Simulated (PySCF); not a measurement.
# C2H6FInS (SMILES C[CH2][In]([F])[SH]): levels of theory compared

We compute a comparison of 3 runs (HF/3-21G, HF/def2-SVP, BP86/def2-TZVP) of C2H6FInS. The job is set up through a Python script.

The results are computed with PySCF 2.14.0.

## 1. The structure to begin with

C2H6FInS: 11 atoms, total charge 0, spin state singlet. As SMILES, `C[CH2][In]([F])[SH]`. Geometry: relaxed at PBE0-D4/def2-TZVP. This is one conformer, not always the lowest.

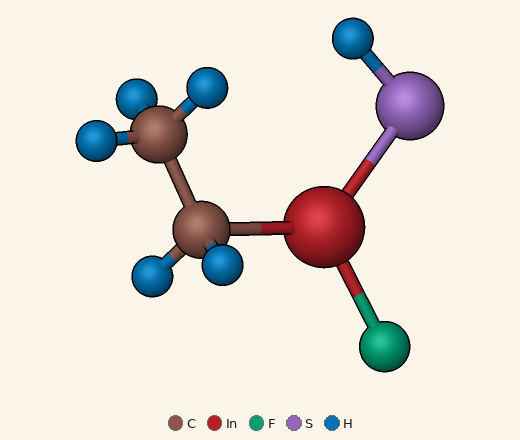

The structure, seen from a chosen angle (carbon brown, indium red, fluorine teal, sulfur purple, hydrogen blue).

## 2. Energy and forces at HF/3-21G (run 1)

start.xyz

```xyz
11
C2H6FInS
C     -0.782300    -1.145500     0.637000
C     -0.615200    -0.462900    -0.711200
In     0.788000     1.160100    -0.725300
F      1.077300     2.099100    -2.420700
S      2.170600     2.160500     0.926700
H     -1.509600    -1.960700     0.572900
H     -1.139400    -0.455200     1.404900
H      0.154400    -1.577300     0.997200
H     -0.268500    -1.158700    -1.479000
H     -1.556300    -0.041800    -1.073100
H      1.746400     1.325500     1.891200
```

run.py

```python
import pyscf.grad
from pyscf import gto

mol = gto.M(
    atom='start.xyz',
    verbose=3,
    basis='3-21g',
    charge=0,
    max_memory=1860,
)

mf = mol.RHF()
mf.conv_tol = 1e-10
mf.kernel()
if not mf.converged:
    mf = mf.newton().run(mf.mo_coeff, mf.mo_occ)

etot = mf.e_tot
print('Final energy', etot)
grad = mf.Gradients().kernel()
mf.analyze()
```

Command:

```console
$ OMP_NUM_THREADS=1 python run.py
```

The program printed:

```text
converged SCF energy = -6288.07225996163
[... 22 lines left out ...]
MO #13  energy= -17.5299998034444  occ= 2
[... 13 lines left out ...]
MO #27  energy= -1.4413694113734   occ= 2
[... 13 lines left out ...]
MO #41  energy= -0.525986499863542 occ= 2
[... 13 lines left out ...]
MO #55  energy= 0.332990508023268  occ= 0
[... 13 lines left out ...]
MO #69  energy= 1.07362910889769   occ= 0
[... 13 lines left out ...]
MO #83  energy= 3.68630034463111   occ= 0
[... 12 lines left out ...]
Dipole moment(X, Y, Z, Debye): -2.86101, -3.85906,  1.58904
```

It took 7.8 s on 1 thread of Intel Xeon at 2.70GHz, shared host; peak memory 0.17 GiB.

## 3. Energy and forces at HF/def2-SVP (core potential) (run 2)

input.py

```python
# C[CH2][In]([F])[SH]
import pyscf.grad
from pyscf import gto, scf

mol = gto.M(
    atom='''
C     -0.782300    -1.145500     0.637000
C     -0.615200    -0.462900    -0.711200
In     0.788000     1.160100    -0.725300
F      1.077300     2.099100    -2.420700
S      2.170600     2.160500     0.926700
H     -1.509600    -1.960700     0.572900
H     -1.139400    -0.455200     1.404900
H      0.154400    -1.577300     0.997200
H     -0.268500    -1.158700    -1.479000
H     -1.556300    -0.041800    -1.073100
H      1.746400     1.325500     1.891200
''',
    spin=0,
    verbose=3,
    ecp={'In': 'def2-svp'},
    max_memory=1860,
    basis='def2-svp',
)

mf = scf.RHF(mol)
mf.conv_tol = 1e-10
mf.kernel()
if not mf.converged:
    mf = mf.newton().run(mf.mo_coeff, mf.mo_occ)

energy = mf.e_tot
print('Final energy', energy)
grad = mf.Gradients().kernel()
dip = mf.dip_moment()
pop, q = mf.mulliken_pop()
```

Command:

```console
$ OMP_NUM_THREADS=1 python input.py
```

The program printed:

```text
converged SCF energy = -765.198594701488
Final energy -765.1985947014878
[... 8 lines left out ...]
Dipole moment(X, Y, Z, Debye): -2.26402, -3.47105,  2.42389
[... 128 lines left out ...]
charge of   10H =      0.06756
```

It took 37 s on 1 thread of Intel Xeon at 2.70GHz, shared host; peak memory 0.29 GiB.

## 4. Energy and forces at BP86/def2-TZVP (core potential) (run 3)

calc.py

```python
import pyscf.grad
from pyscf import gto, dft

mol = gto.Mole()
mol.atom = '''
C     -0.782300    -1.145500     0.637000
C     -0.615200    -0.462900    -0.711200
In     0.788000     1.160100    -0.725300
F      1.077300     2.099100    -2.420700
S      2.170600     2.160500     0.926700
H     -1.509600    -1.960700     0.572900
H     -1.139400    -0.455200     1.404900
H      0.154400    -1.577300     0.997200
H     -0.268500    -1.158700    -1.479000
H     -1.556300    -0.041800    -1.073100
H      1.746400     1.325500     1.891200
'''
mol.ecp = {'In': 'def2-svp'}
mol.verbose = 3
mol.basis = 'def2-tzvp'
mol.max_memory = 1860
mol.build()

ks = dft.RKS(mol, xc='bp86')
ks.grids.level = 5
ks.conv_tol = 1e-10
ks.kernel()
if not ks.converged:
    ks = ks.newton().run(ks.mo_coeff, ks.mo_occ)

e_tot = ks.e_tot
print('E(%s) = %.9f' % ('BP86', e_tot))
grad = ks.Gradients().kernel()
dip = ks.dip_moment()
pop, q = ks.mulliken_pop()
```

Command:

```console
$ OMP_NUM_THREADS=1 python calc.py
```

The program printed:

```text
converged SCF energy = -768.304383172961
[... 9 lines left out ...]
Dipole moment(X, Y, Z, Debye): -2.12237, -3.20646,  2.13347
[... 228 lines left out ...]
charge of   10H =      0.15358
```

Wall time 7 min (1 thread of Intel Xeon at 2.70GHz, shared host); peak memory 1.8 GiB.

## 5. All runs side by side

| run | level | core potential | integration grid | energy (Eh) | dipole moment (D) | HOMO energy (eV) | LUMO energy (eV) | wall time |
| --- | --- | --- | --- | --- | --- | --- | --- | --- |
| 1 | HF/3-21G | – | – | -6288.072260 | 5.06 | -10.43 | 1.51 | 7.8 s |
| 2 | HF/def2-SVP (core potential) | def2-svp | – | -765.198595 | 4.80 | -10.35 | 1.58 | 37 s |
| 3 | BP86/def2-TZVP (core potential) | def2-svp | 5 | -768.304383 | 4.40 | -6.51 | -2.20 | 7 min |

## 6. Outcome

| quantity | value |
| --- | --- |
| run 3: total energy | -768.30438 Eh |
| run 3: dipole moment | 4.40 D |
| run 3: HOMO energy | -6.51 eV |
| run 3: LUMO energy | -2.20 eV |
| run 3: HOMO–LUMO gap | 4.32 eV |
| run 3: largest force on an atom | 0.521 eV/Å |

What this shows: The dipole moment (its size) runs from 4.40 D (BP86/def2-TZVP) to 5.06 D (HF/3-21G). The two ends differ in method and basis and core potential. The HOMO–LUMO gap runs from 4.32 eV (BP86/def2-TZVP) to 11.94 eV (HF/3-21G). Some runs of one species differ in core potentials or relativity; totals across that change don't compare. In run 1 relativity is left out where basis or elements ask for it. All runs together took 7.7 min, the longest 7 min.
